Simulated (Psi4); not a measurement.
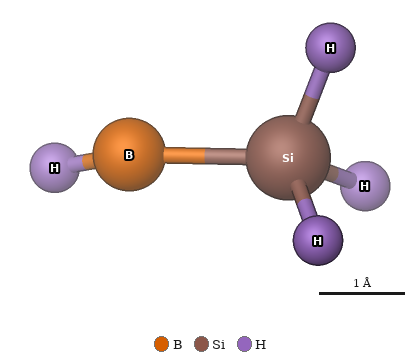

Fig. 1: The structure (ball-and-stick view, seen at a tilt).

**Run report: BSiH4 (charge +1), single-point calculation**

- system: BSiH4, charge +1
- method: SCAN/cc-pVTZ, RKS (Psi4 1.11)

The geometry is that of the parent species in another charge or spin state. The geometry comes from this level: GFN2-xTB.

**The input (input.dat)**
```
memory 1600 MB

molecule mol {
  1 1
  B      0.938510    -0.830080     0.651420
  Si    -0.268720     0.378400    -0.198310
  H      1.206890    -1.921260     0.929580
  H     -1.511470    -0.138420    -0.820190
  H      0.392690     1.102720    -1.300860
  H     -0.757900     1.408630     0.738360
  symmetry c1
}

set puream true
set scf_type cd
set dft_radial_points 99
set dft_spherical_points 590
set cholesky_tolerance 1e-05

result, w = energy('scan/cc-pVTZ', return_wfn=True)
```

Run on 1 thread of AMD EPYC (Zen 3), 16 GiB of memory available, shared host.

Launched with:
```bash
psi4 input.dat output.dat -n 1
```

**Log**
```
Psi4 1.11 release

   => Loading Basis Set <=

    Name: CC-PVTZ
    Role: ORBITAL
    Keyword: BASIS

         ---------------------------------------------------------
                                   SCF
                              RKS Reference
                        1 Threads,   1525 MiB Core
         ---------------------------------------------------------

  ==> Geometry <==

    Molecular point group: c1
    Full point group: C1

    Geometry (in Angstrom), charge = 1, multiplicity = 1:

       Center              X                  Y                   Z               Mass
    ------------   -----------------  -----------------  -----------------  -----------------
         B            0.888777896691    -0.874319384508     0.624293343930    11.009305360000
         SI          -0.318452103309     0.334160615492    -0.225436656070    27.976926534650
         H            1.157157896691    -1.965499384508     0.902453343930     1.007825032230
         H           -1.561202103309    -0.182659384508    -0.847316656070     1.007825032230
         H            0.342957896691     1.058480615492    -1.327986656070     1.007825032230
         H           -0.807632103309     1.364390615492     0.711233343930     1.007825032230

  Running in c1 symmetry.

  Rotational constants: A =      2.91008  B =      0.40968  C =      0.40795 [cm^-1]
  Rotational constants: A =  87241.88268  B =  12281.86337  C =  12230.09617 [MHz]
  Nuclear repulsion =   43.128188468135626

  Charge       = 1
  Multiplicity = 1
  Electrons    = 22
  Nalpha       = 11
  Nbeta        = 11

  ==> Algorithm <==

  SCF Algorithm Type is CD.
  DIIS enabled.
  MOM disabled.
  Fractional occupation disabled.
  Guess Type is SAD.
  Energy threshold   = 1.00e-06
  Density threshold  = 1.00e-06
  Integral threshold = 1.00e-12

  ==> Primary Basis <==

  Basis Set: CC-PVTZ
    Blend: CC-PVTZ
    Number of shells: 46
    Number of basis functions: 120
    Number of Cartesian functions: 134
    Spherical Harmonics?: true
    Max angular momentum: 3

  ==> DFT Potential <==

   => LibXC <=

    Version 7.1.2

   => Composite Functional: SCAN <=

    Deriv               =              1
    GGA                 =           TRUE
    Meta                =           TRUE

    Exchange Hybrid     =          FALSE
    MP2 Hybrid          =          FALSE

   => Exchange Functionals <=

    1.0000   XC_MGGA_X_SCAN

   => Correlation Functionals <=

    1.0000   XC_MGGA_C_SCAN

   => LibXC Density Thresholds  <==

    XC_MGGA_C_SCAN:  1.00E-15
    XC_MGGA_X_SCAN:  1.00E-15

   => Molecular Quadrature <=

    Radial Scheme          =       TREUTLER
    Pruning Scheme         =           NONE
    Nuclear Scheme         =       TREUTLER

    Blocking Scheme        =         OCTREE
    BS radius alpha        =              1
    Pruning alpha          =              1
    Radial Points          =             99
    Spherical Points       =            590
    Total Points           =         334859
    Total Blocks           =           2438
    Max Points             =            256
    Max Functions          =            120
    Weights Tolerance      =       1.00E-15

  ==> Integral Setup <==

RuntimeError:
Fatal Error: Disk algorithm for CD JK not implemented.

Printing out the relevant lines from the Psithon --> Python processed input file:
    core.set_global_option("PUREAM", "true")
    core.set_global_option("SCF_TYPE", "cd")
    core.set_global_option("DFT_RADIAL_POINTS", 99)
    core.set_global_option("DFT_SPHERICAL_POINTS", 590)
    core.set_global_option("CHOLESKY_TOLERANCE", 1e-05)
--> result, w = energy('scan/cc-pVTZ', return_wfn=True)

!----------------------------------------------------------------------------------!
!                                                                                  !
! Fatal Error: Disk algorithm for CD JK not implemented.                           !
!                                                                                  !
!----------------------------------------------------------------------------------!

    Psi4 run time: 0:00:00.79
```

**What the run reported**

| quantity | value |
| --- | --- |
| outcome | refused by the program |

**Diagnosis**

The program refused the input: “Fatal Error: Disk algorithm for CD JK not implemented.”

Timing: the Psi4 run behind this (6 atoms in its input) lasted 1.9 s of wall time on one thread of AMD EPYC 7R43 (Zen 3). The machine was shared with other jobs, which can slow a run.
